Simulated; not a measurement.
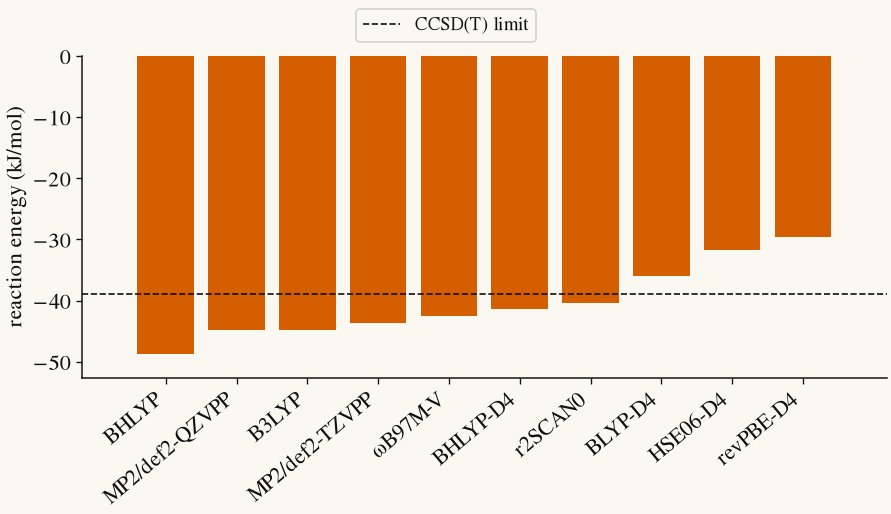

Electronic reaction energy of Si₄H₁₀ ([SiH3][SiH2][SiH2][SiH3]) + H₂S (S) → Si₂H₆S ([SiH3][SiH2]S) + Si₂H₆ ([SiH3][SiH3]) (SMILES in brackets) at several levels (functionals in def2-TZVPP unless a basis is named), isolated molecules at PBE0-D4 triple-zeta geometries, minima by their frequencies, no zero-point or thermal terms. The line is frozen-core CCSD(T) at the basis limit (MP2 extrapolated from triple and quadruple zeta, plus CCSD(T) less MP2 in a smaller set). No dispersion term is added to BHLYP, B3LYP and r2SCAN0. The distance of MP2/def2-QZVPP and MP2/def2-TZVPP to the limit includes basis error.

**What range do the values span, the line included?**

From −48.7 kJ/mol (BHLYP) to −29.7 kJ/mol (revPBE-D4).

**Which level comes closest to the line (CCSD(T) limit), and which misses most?**

Closest r2SCAN0 (−40.4 kJ/mol), against −38.9 kJ/mol; farthest BHLYP (−48.7 kJ/mol).

Caveats: one conformer of each flexible molecule.
